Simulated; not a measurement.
# BaTiO3 (Barioperovskite, Amm2): modes against biaxial strain in the (001) plane, that of a and b

Wanted: the shifts of the zone-centre modes of BaTiO3 (Barioperovskite, Amm2) with strain.

Main program and level: unnamed code; DFT LDA, scalar-relativistic, plane waves, PAW; PAW set soft_1.

## 1. Starting point

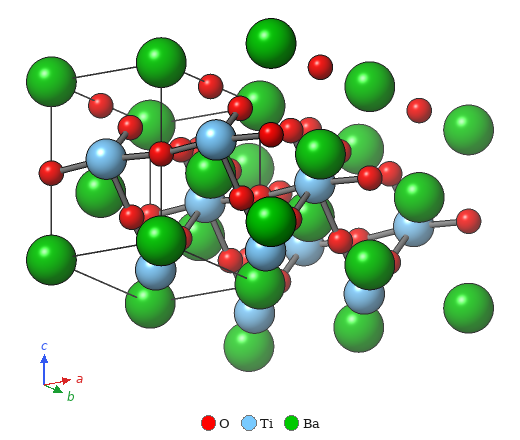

The cell as given, from a free direction (oxygen red, titanium blue, barium green). 2×2×1 cells are drawn. This picture shows the conventional cell, with its axes. Some periodic images of atoms are drawn too.

Structure file:

```cif
data_structure
_symmetry_space_group_name_H-M 'P 1'
_symmetry_Int_Tables_number 1
_cell_length_a 3.9855
_cell_length_b 4.0178
_cell_length_c 4.0178
_cell_angle_alpha 89.834
_cell_angle_beta 90.000
_cell_angle_gamma 90.000
_cell_volume 64.34
loop_
_atom_site_label
_atom_site_type_symbol
_atom_site_fract_x
_atom_site_fract_y
_atom_site_fract_z
_atom_site_occupancy
O1 O 0.00000 0.48740 0.48740 1
O2 O 0.50000 0.50524 0.99184 1
O3 O 0.50000 0.99184 0.50524 1
Ti4 Ti 0.50000 0.51240 0.51240 1
Ba5 Ba 0.00000 0.00000 0.00000 1
```

## 2. A rough relaxation first

A rough relaxation comes first, because large forces or stress need no tight tolerances yet.

input.yaml

```yaml
crystal:
  lattice:
    - [3.9855, 0.0, 0.0]
    - [0.0, 2.8369, 2.84515]
    - [0.0, -2.8369, 2.84515]
  atoms:
    - { symbol: O, position: [0.0, 0.4874, 0.4874] }
    - { symbol: O, position: [0.5, 0.50524, 0.99184] }
    - { symbol: O, position: [0.5, 0.99184, 0.50524] }
    - { symbol: Ti, position: [0.5, 0.5124, 0.5124] }
    - { symbol: Ba, position: [0.0, 0.0, 0.0] }
kpoints:
  mp_grid: { grid: [6, 6, 6] }
hamiltonian:
  xc: lda
  pseudopotentials: { kind: paw, paw: { folder: soft_1 }, xc_functional: pbe }
scf:
  occupations: { method: gaussian, width: 0.1 }
output:
  forces: true
  stress: true
  eigenvalues: true
relax:
  adjacent_minimum: "off"
  f_tol: 0.05
  max_steps: 80
  cell: { stress_tol: 0.5 }
```

Command:

```
$ dft run input.yaml --threads 8 --pin off --max-ram 20480MiB --backend cpu --events-out ev --progress --plain --runs-dir out
```

Numbers of over 12 decimals in the logs are rounded to 6 here.

The log of the run:

```text
The last accepted step is kept in <dir> (removed where the run ends without a failure and the disk answers)
Engine: dft, aarch64-unknown-linux-gnu
Pseudopotentials: kind: paw
Pseudopotential: O, paw, valence charge 6, recommended cutoff 420 eV (normal), soft_1/O.paw
Pseudopotential: Ti, paw, valence charge 12, recommended cutoff 420 eV (normal), soft_1/Ti.paw
[...]
cell:  # Å, volume = 61.4738 Å³
    - [3.922116, 6.663293208482651e-18, 0]
    - [4.7429673825478116e-18, 2.796575, 2.802291]
    - [-4.742967382547873e-18, -2.796575, 2.802291]
  atoms:
    - { symbol: O, position: [0, 0.493702, 0.493702] }
    - { symbol: O, position: [0.5, 0.493815, 0.988508] }
    - { symbol: O, position: [0.5, 0.988508, 0.493815] }
    - { symbol: Ti, position: [0.5, 0.515646, 0.515646] }
    - { symbol: Ba, position: [0, 0.0052101, 0.0052101] }
[key lines of the parts left out:]
SCF converged after 6 iterations
Free energy (F): -9904.639949 eV
Fermi energy:    11.517328 eV
P = ⅓ Tr σ = -0.1874 GPa (-1.874 kbar)
```

Elapsed: 19 s, on 8 threads of Arm Neoverse N1, shared host; peak memory 0.54 GiB.

The steps of the relaxation:

| step | energy less that of the first step (eV) | largest force component (eV/Å) | pressure (GPa) | volume (Å³) |
| --- | --- | --- | --- | --- |
| 1 | 0.0000 | 0.3166 | -8.62 | 64.34 |
| 2 | -0.0979 | 0.3951 | 1.17 | 60.94 |
| 3 | -0.1055 | 0.2112 | 0.60 | 61.04 |
| 4 | -0.1100 | 0.0758 | -0.14 | 61.31 |
| 5 | -0.1104 | 0.0763 | 0.00 | 61.28 |
| 6 | -0.1107 | 0.0678 | -0.11 | 61.36 |
| 7 | -0.1110 | 0.0190 | 0.01 | 61.47 |
| 8* | -0.1032 | 0.0195 | -0.19 | 61.47 |

Relaxation steps marked * repeat the geometry before them on a plane-wave basis chosen anew for their cell, so energy and pressure can jump there.

The run keeps the 4 symmetry operations that it works with, so distortions that break them were not tested.

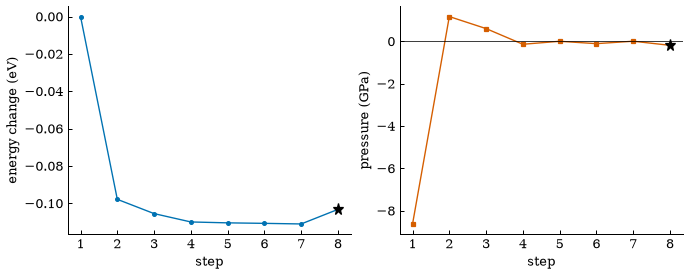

Energy and pressure along the relaxation. Stars mark steps on a basis chosen anew.

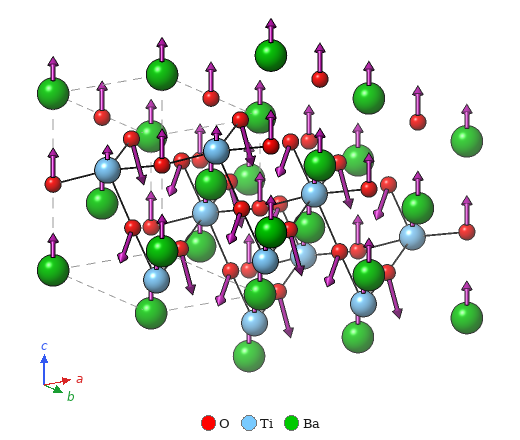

Displacements in the relaxation, exaggerated, measured against the changing cell; the longest in the cell stands for 0.05 Å. 2×2×1 conventional cells are drawn. Some periodic images of atoms are drawn too.

```csv
"conventional cell, symmetrised",before,after,change
a (Å),3.986,3.922,-1.6 %
b (Å),5.674,5.593,-1.4 %
c (Å),5.690,5.605,-1.5 %
volume (Å³/atom),12.87,12.29,-4.5 %
```

The atoms that moved most (Å, as changes of fractional coordinates times the final cell):

```
atom     dx      dy      dz  length
  O2  0.000  -0.023  -0.041   0.047
  O3  0.000   0.023  -0.041   0.047
  O1  0.000   0.000   0.035   0.035
 Ba5  0.000   0.000   0.029   0.029
 Ti4  0.000   0.000   0.018   0.018
```

Numbers from this step:

```
pressure          : -0.1874 GPa
gap on the k-mesh : 2.045 eV
volume per atom   : 12.29 Å³
```

In this step the volume went from 12.87 to 12.29 Å³/atom.

## 3. Bringing the structure to rest

Harmonic phonons are second derivatives at a point where the forces vanish, and they are wanted at zero stress, so atoms and cell are relaxed first.

input.yaml

```yaml
crystal:
  lattice:
    - [3.9221160255, 0.0, 0.0]
    - [0.0, 2.796575344, 2.8022910327]
    - [0.0, -2.796575344, 2.8022910327]
  atoms:
    - { symbol: O, position: [0.0, 0.4937021781, 0.4937021781] }
    - { symbol: O, position: [0.5, 0.4938145003, 0.9885076675] }
    - { symbol: O, position: [0.5, 0.9885076675, 0.4938145003] }
    - { symbol: Ti, position: [0.5, 0.5156455505, 0.5156455505] }
    - { symbol: Ba, position: [0.0, 0.0052101035, 0.0052101035] }
kpoints:
  mp_grid: { grid: [8, 8, 8] }
hamiltonian:
  xc: lda
  pseudopotentials: { kind: paw, paw: { folder: soft_1 }, xc_functional: pbe }
scf:
  occupations: { method: gaussian, width: 0.02 }
output:
  forces: true
  stress: true
  eigenvalues: true
relax:
  adjacent_minimum: "off"
  f_tol: 0.005
  max_steps: 80
  cell: { stress_tol: 0.05 }
```

The log of the run:

```text
[...]
Crystal: 5 atoms, lattice volume = 61.474 Å³
Basis set: ecut = 420 eV, 1213 PW (Γ)
Bands: 25, of which v1, the nominal top of the filled ones, is band 20 counted from 1 (19 counted from 0)
Symmetry: 4 space group operations
[...]
k-points: 105 of 512 (time reversal used)
[...]
cell:  # Å, volume = 61.3830 Å³
    - [3.924029, 0, -4.620092504507112e-19]
    - [-3.300984395017763e-19, 2.794421, 2.798942]
    - [-3.3009843950178508e-19, -2.794421, 2.798942]
  atoms:
    - { symbol: O, position: [0, 0.493343, 0.493343] }
    - { symbol: O, position: [0.5, 0.494508, 0.988937] }
    - { symbol: O, position: [0.5, 0.988937, 0.494508] }
    - { symbol: Ti, position: [0.5, 0.515040, 0.515040] }
    - { symbol: Ba, position: [0, 0.00505343, 0.00505343] }
[key lines of the parts left out:]
SCF converged after 8 iterations
Free energy (F): -9904.640026 eV
Fermi energy:    11.531059 eV
P = ⅓ Tr σ = -0.0196 GPa (-0.196 kbar)
```

It took 33 s on 8 threads; peak memory 0.6 GiB; 4.1 min of CPU time.

The steps of the relaxation:

| step | energy less that of the first step (eV) | largest force component (eV/Å) | pressure (GPa) | volume (Å³) |
| --- | --- | --- | --- | --- |
| 1 | 0.0000 | 0.0181 | -0.19 | 61.47 |
| 2 | -0.0003 | 0.0090 | 0.02 | 61.41 |
| 3 | -0.0004 | 0.0167 | 0.04 | 61.40 |
| 4 | -0.0004 | 0.0109 | 0.00 | 61.41 |
| 5 | -0.0004 | 0.0442 | -0.02 | 61.31 |
| 6 | -0.0005 | 0.0020 | -0.01 | 61.38 |
| 7* | -0.0001 | 0.0020 | -0.02 | 61.38 |

Relaxation steps marked * repeat the geometry before them on a plane-wave basis chosen anew for their cell, so energy and pressure can jump there. Relaxation step 5 was tried and not accepted.

The run keeps the 4 symmetry operations that it works with, so distortions that break them were not tested.

```csv
"conventional cell, symmetrised",before,after,change
a (Å),3.922,3.924,+0.0 %
b (Å),5.593,5.589,-0.1 %
c (Å),5.605,5.598,-0.1 %
volume (Å³/atom),12.29,12.28,-0.1 %
```

Numbers from this step:

```yaml
pressure: -0.01964 GPa
gap_on_the_k_mesh: 2.031 eV
volume_per_atom: 12.28 Å³
```

In this step the volume went from 12.29 to 12.28 Å³/atom.

## 4. Tight relaxation

Phonons need small forces and stress, so the relaxation is finished with tight tolerances on 8×8×8 k points.

input.yaml, the sections that differ from step 3:

```yaml
crystal:
  lattice:
    - [3.9240292215, 0.0, 0.0]
    - [0.0, 2.7944207248, 2.7989419089]
    - [0.0, -2.7944207248, 2.7989419089]
  atoms:
    - { symbol: O, position: [0.0, 0.4933427498, 0.4933427498] }
    - { symbol: O, position: [0.5, 0.4945075461, 0.9889366771] }
    - { symbol: O, position: [0.5, 0.9889366771, 0.4945075461] }
    - { symbol: Ti, position: [0.5, 0.5150396014, 0.5150396014] }
    - { symbol: Ba, position: [0.0, 0.0050534255, 0.0050534255] }
scf:
  occupations: { method: fixed }
relax:
  adjacent_minimum: "off"
  f_tol: 0.001
  max_steps: 60
  cell: { stress_tol: 0.01 }
# kpoints, hamiltonian, output: as in step 3
```

The log of the run:

```text
[...]
Crystal: 5 atoms, lattice volume = 61.383 Å³
Basis set: ecut = 420 eV, 1213 PW (Γ)
Bands: 25, of which v1, the nominal top of the filled ones, is band 20 counted from 1 (19 counted from 0)
Symmetry: 4 space group operations
[...]
k-points: 105 of 512 (time reversal used)
[...]
cell:  # Å, volume = 61.3782 Å³
    - [3.924190, 0, 0]
    - [0, 2.794054, 2.798976]
    - [0, -2.794054, 2.798976]
  atoms:
    - { symbol: O, position: [0, 0.493347, 0.493347] }
    - { symbol: O, position: [0.5, 0.494483, 0.988917] }
    - { symbol: O, position: [0.5, 0.988917, 0.494483] }
    - { symbol: Ti, position: [0.5, 0.515058, 0.515058] }
    - { symbol: Ba, position: [0, 0.00507426, 0.00507426] }
[key lines of the parts left out:]
SCF converged after 5 iterations
Free energy (F): -9904.640022 eV
Fermi energy:    10.516475 eV
P = ⅓ Tr σ = 0.0001 GPa (0.001 kbar)
```

Wall time 27 s (8 threads); peak memory 0.59 GiB; 3.4 min of CPU time.

Little changed from the start: no atom moved by 0.005 Å and no cell edge by 0.1 %.

Numbers from this step:

```yaml
pressure: 7.36e-5 GPa
gap_on_the_k_mesh: 2.032 eV
```

The largest force component left is 0.52 meV/Å and the pressure is 0.000 GPa, within the tolerances set. The cell now holds 12.28 Å³/atom.

## 5. Zone-centre response at rest

The modes at rest are the reference of the series, and the response to a field gives the dielectric tensor and the Born charges.

input.yaml, the sections that differ from step 4:

```yaml
crystal:
  lattice:
    - [3.9241903952, 0.0, 0.0]
    - [0.0, 2.7940537468, 2.7989758048]
    - [0.0, -2.7940537468, 2.7989758048]
  atoms:
    - { symbol: O, position: [0.0, 0.4933467968, 0.4933467968] }
    - { symbol: O, position: [0.5, 0.4944833334, 0.9889171114] }
    - { symbol: O, position: [0.5, 0.9889171114, 0.4944833334] }
    - { symbol: Ti, position: [0.5, 0.5150584947, 0.5150584947] }
    - { symbol: Ba, position: [0.0, 0.0050742636, 0.0050742636] }
output:
  eigenvalues: true
phonons:
  method: dfpt
  dielectric: true
  rigid_motions: translations
# kpoints, hamiltonian, scf: as in step 4
# relax: removed
```

The log of the run:

```text
[...]
Crystal: 5 atoms, lattice volume = 61.378 Å³
Basis set: ecut = 420 eV, 1213 PW (Γ), exchange–correlation on 54×54×54 points (8 copies of the dense FFT grid, shifted against one another)
Bands: 25, of which v1, the nominal top of the filled ones, is band 20 counted from 1 (19 counted from 0)
Symmetry: 4 space group operations
k-points: 260 of 512 (irreducible under 1 space group operation, time reversal used)
[...]
SCF iter   1: F=—  HF=-9905.107276 eV  |F-HF|=—  |Δ(HF+E_count)|=         —  Δρ=5.42e-2  dr2=1.87e0  ethr=3.10e-3  ⟨swp⟩=4.8  Hψ=25247  notcnv=0  defer=546
[...]
SCF iter  11: F=-9904.640021 eV  HF=-9904.640021 eV  |F-HF|=1.82e-12  |Δ(HF+E_count)|=  6.18e-11  Δρ=1.18e-7  dr2=1.06e-11  ethr=1.00e-12  ⟨swp⟩=11.8  Hψ=41330  notcnv=0
SCF 1 converged in 11 iterations: F = -9904.640021 eV  dr2 = 1.06e-11
[...]
NSCF: frozen V_eff on 2 k-points
DFPT response loops at Γ: preconditioner auto → none (the input reference at scf.mixing.eps_inf says where Resta's filter doesn't serve); β = 0.50; Broyden in place of MSR1
── the response to a field inside a basis, on 8×8×8 k-points: an SCF that follows is theirs, and a resumed run solves both again ──
Bands: 21, of which v1, the nominal top of the filled ones, is band 20 counted from 1 (19 counted from 0)
k-points: 80 of 512 (time reversal used)
[...]
Eigensolver: Dense (80 Hₖ)
SCF iter   1: F=—  HF=-9904.636538 eV  |F-HF|=—  |Δ(HF+E_count)|=         —  Δρ=4.73e-4  dr2=2.53e-5  ethr=1.00e-1
[...]
SCF iter   4: F=-9904.636529 eV  HF=-9904.636530 eV  |F-HF|=4.15e-8  |Δ(HF+E_count)|=   4.65e-7  Δρ=1.46e-5  dr2=7.45e-8  ethr=5.46e-9
SCF 1 converged in 4 iterations: F = -9904.636529 eV  dr2 = 7.45e-8
[...]
SCF converged after 11 iterations
Free energy (F): -9904.640021 eV
[...]
Internal energy: -9904.640021 eV  (E = F + TS)
E sigma→0 (E₀):  -9904.640021 eV
Fermi energy:    10.516474 eV
[...]
--- Band table (eV; the first three rows and the last of 260) ---
  k-point 0: bands = [... 16 lower, 9.2972, 10.2568, 10.2645, 10.3379, 12.5482, 12.6789, 12.7376, 15.0671, ... 1 higher]
  k-point 1: bands = [... 16 lower, 9.1786, 9.9360, 10.1662, 10.2530, 12.6193, 12.9274, 12.9707, 15.0756, ... 1 higher]
  k-point 2: bands = [... 16 lower, 8.8957, 9.3099, 9.9653, 10.0542, 12.6726, 13.5590, 13.5610, 15.0765, ... 1 higher]
  k-point 259: bands = [... 16 lower, 8.2201, 10.4324, 10.5065, 10.5165, 15.0476, 15.0686, 15.1215, 17.3963, ... 1 higher]
--- Phonons (Γ-DFPT): 12 representative perturbations + reference, on 260 of 512 k-points (Σ response iterations 37) ---
  k mesh reduced under 1 symmetry operation, with k and −k counted as one. Each operation leaves every solved perturbation unchanged. A smaller set is not considered because the run solves the response to a homogeneous field
  ASR residual: 5.252e-5 → 0.000e0 eV/Å²; symmetrization residual: 2.507e-5 eV/Å²
  ASR residual per site (eV/Å²): 5.25e-5 2.64e-5 2.64e-5 2.91e-5 4.34e-5
  Γ frequencies (cm⁻¹): -68.65 0.00 0.00 0.00 168.79 175.96 178.84 196.80 234.61 283.31 289.25 295.63 481.42 484.93 510.34
  ε∞ (high-frequency dielectric tensor):
        6.502587     0.000000     0.000000
        0.000000     6.312654     0.000000
        0.000000     0.000000     6.045328
  softest optical mode at Γ: -68.65 cm⁻¹; the repairs (sum rule, projections) moved no ω² at Γ by more than (2.70 cm⁻¹)²
  Born effective charges Z* (e; rows j = field, columns β = displacement):
    site 0:
        -5.62790    0.00000    0.00000
         0.00000   -2.06624    0.00000
         0.00000    0.00000   -2.07777
    site 1:
        -2.11769    0.00000    0.00000
         0.00000   -3.76718    1.64178
        -0.00000    1.52554   -3.48693
    site 2:
        -2.11769    0.00000    0.00000
         0.00000   -3.76718   -1.64178
        -0.00000   -1.52554   -3.48693
    site 3:
         7.09227    0.00000    0.00000
         0.00000    6.78264    0.00000
         0.00000    0.00000    6.25667
    site 4:
         2.77101    0.00000    0.00000
         0.00000    2.81796    0.00000
         0.00000    0.00000    2.79496
  Z* charge neutrality: 8.859e-4 e pre-enforcement
  solved inside a basis spanned on kpoints, on 8×8×8 k-points, its susceptibility summed on 12×12×12: ε∞ is read to err by 1.8e-2, Z* by 3.4e-2 e (field_mesh: kpoints solves on kpoints); Z* is corrected for what the basis lacks
  optical modes at Γ without the LO–TO term, one row a degenerate level:
      ω (cm⁻¹)  modes    IR ((D/Å)²/amu)
        -68.65      1            77.6077
        168.79      1            32.9776
        175.96      1             8.7709
        178.84      1             1.5896
        196.80      1            37.6043
        234.61      1            50.4166
        283.31      1             0.1018
        289.25      1             0.0000
        295.63      1             0.0539
        481.42      1             4.9433
        484.93      1             7.6826
        510.34      1             8.9417
  optical modes at Γ + LO–TO along q̂ = [1.0000, 0.0000, 0.0000]:
      ω (cm⁻¹)  modes    IR ((D/Å)²/amu)
        168.79      1            32.9776
        175.96      1             8.7709
        176.55      1             0.0143
        196.80      1            37.6043
        234.61      1            50.4166
        283.31      1             0.1018
        289.25      1             0.0000
        295.63      1             0.0539
        453.69      1             3.8254
        484.93      1             7.6826
[...]
optical modes at Γ + LO–TO along q̂ = [0.0000, 1.0000, 0.0000]:
      ω (cm⁻¹)  modes    IR ((D/Å)²/amu)
[...]
optical modes at Γ + LO–TO along q̂ = [0.0000, 0.0000, 1.0000]:
      ω (cm⁻¹)  modes    IR ((D/Å)²/amu)
        -68.65      1            77.6077
        168.79      1            32.9776
        178.84      1             1.5896
        185.15      1             0.0331
        196.80      1            37.6043
        283.31      1             0.1018
        289.25      1             0.0000
        295.57      1             0.0007
        462.44      1             4.7419
        481.42      1             4.9433
        484.93      1             7.6826
        700.20      1            63.4072
```

Wall time 3.5 min (8 threads); peak memory 2 GiB.

Reading the cycles: dr2 is the Hartree energy of the density residual (eV), the measure of convergence; HF is the Harris–Foulkes estimate of the energy, which meets the free energy F at convergence.

This step gave:

- sum-rule residual before enforcement: 5.25e-5 eV/Å²
- miss of the charge sum rule: 8.86e-4 e
- estimated error of the dielectric tensor: 0.01842
- estimated error of the Born charges: 0.03354 e
- point group: mm2
- highest optical mode at the zone centre (no LO-TO term): 510.3 cm⁻¹
- lowest optical zone-centre mode: -68.65 cm⁻¹
- mean high-frequency dielectric constant: 6.287
- largest Born charge (third of the trace): 6.711 e
- top of the zone-centre spectrum with the field: 705.6 cm⁻¹

Without the LO-TO term. Patterns of degenerate modes are one choice out of their space. The modes at Γ (shares of kinetic energy by element, %) (negative means imaginary):

```csv
mode,frequency (cm⁻¹),symmetry,O %,Ti %,Ba %
1,-68.7,B1,55,45,0
2,0.0,acoustic,21,21,59
3,0.0,acoustic,21,21,59
4,0.0,acoustic,21,21,59
5,168.8,B2,69,1,30
6,176.0,A1,43,17,40
7,178.8,B1,26,33,41
8,196.8,B2,11,78,11
9,234.6,A1,37,62,1
10,283.3,B2,100,0,0
11,289.2,A2,100,0,0
12,295.6,A1,100,0,0
13,481.4,B1,99,1,0
14,484.9,B2,100,0,0
15,510.3,A1,100,0,0
```

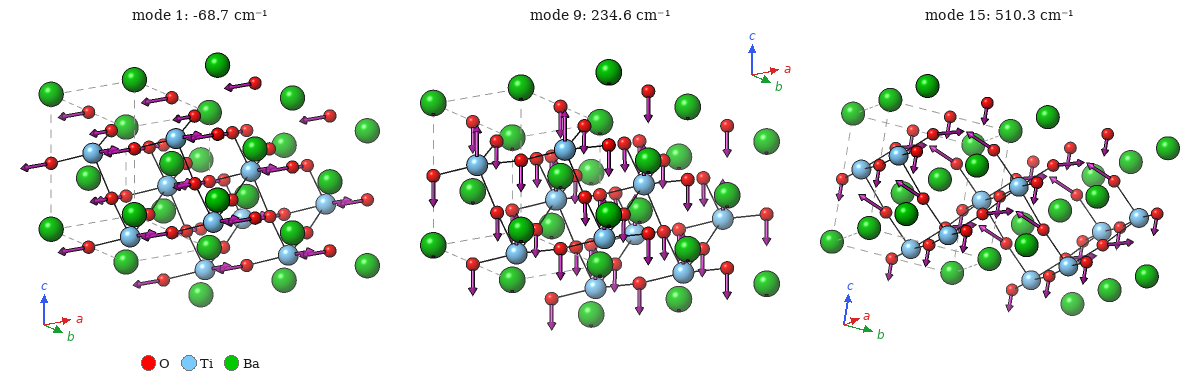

Displacement patterns of modes 1, 9 and 15 at Γ; arrows are exaggerated. 2×2×1 conventional cells are drawn. Some periodic images of atoms are drawn too.

Optical modes at the zone centre, without and with the macroscopic field of the longitudinal modes; each column is sorted by frequency, so a row need not hold one and the same mode. Modes with and without the field, by row:

| rank among optical modes | no field (cm⁻¹) | q along (1, 0, 0) (cm⁻¹) | q along (0, 1, 0) (cm⁻¹) | q along (0, 0, 1) (cm⁻¹) |
| --- | --- | --- | --- | --- |
| 1 | -68.7 | 168.8 | -68.7 | -68.7 |
| 2 | 168.8 | 176 | 176 | 168.8 |
| 3 | 176 | 176.6 | 178.8 | 178.8 |
| 4 | 178.8 | 196.8 | 182.2 | 185.2 |
| 5 | 196.8 | 234.6 | 234.6 | 196.8 |
| 6 | 234.6 | 283.3 | 283.2 | 283.3 |
| 7 | 283.3 | 289.2 | 289.2 | 289.2 |
| 8 | 289.2 | 295.6 | 295.6 | 295.6 |
| 9 | 295.6 | 453.7 | 450.4 | 462.4 |
| 10 | 481.4 | 484.9 | 481.4 | 481.4 |
| 11 | 484.9 | 510.3 | 510.3 | 484.9 |
| 12 | 510.3 | 686.8 | 705.6 | 700.2 |

Born charge (rows field, columns displacement) (e), principal values of the symmetric part by kind of site:

```csv
atom,atoms with these values,low,middle,high,mean
O1,1,-5.63,-2.08,-2.07,-3.26
O2,2,-5.22,-2.12,-2.04,-3.12
Ti4,1,6.26,6.78,7.09,6.71
Ba5,1,2.77,2.79,2.82,2.79
```

In full for O1:

```
-5.63  0.00  0.00
 0.00 -2.07  0.00
 0.00  0.00 -2.08
```

High-frequency dielectric tensor:

```
6.50 0.00 0.00
0.00 6.31 0.00
0.00 0.00 6.05
```

Transverse modes; imaginary modes are left out. Lines of the infrared spectrum (strongest = 100):

| position (cm⁻¹) | label | relative intensity |
| --- | --- | --- |
| 169 | B2 | 65 |
| 176 | A1 | 17 |
| 179 | B1 | 3.2 |
| 197 | B2 | 75 |
| 235 | A1 | 100 |
| 283 | B2 | 0.2 |
| 289 | A2 | 0.0 |
| 296 | A1 | 0.1 |
| 481 | B1 | 10 |
| 485 | B2 | 15 |
| 510 | A1 | 18 |

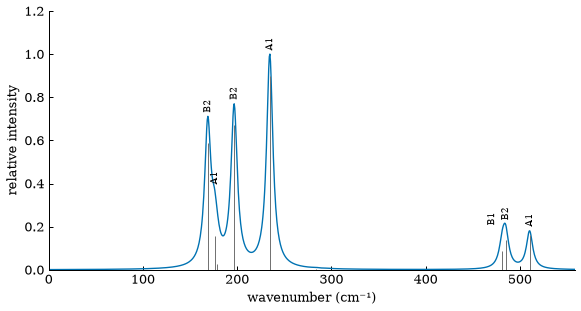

The infrared spectrum, broadened with Lorentzians of width 8 cm⁻¹; bars mark the lines.

Before it was imposed, the acoustic sum rule was missed by 5.3e-5 eV/Å² and the charge sum rule by 8.9e-4 e. Small misses are needed for a sound result but don't prove that mesh and cutoff are converged. The lowest optical mode is imaginary, 68.7i cm⁻¹, so the energy falls along it.

(Part 1 of 3 ends here.)

[Logs are printed without paths, hosts, clocks, repeated set-up lines and the standing remarks that a program may print on its own settings, such as how far it seeks lower states.]

[Hosts, paths, dates, database ids (printed as entryN), source tags and the programs' standing remarks are cut or masked in the printed files.]
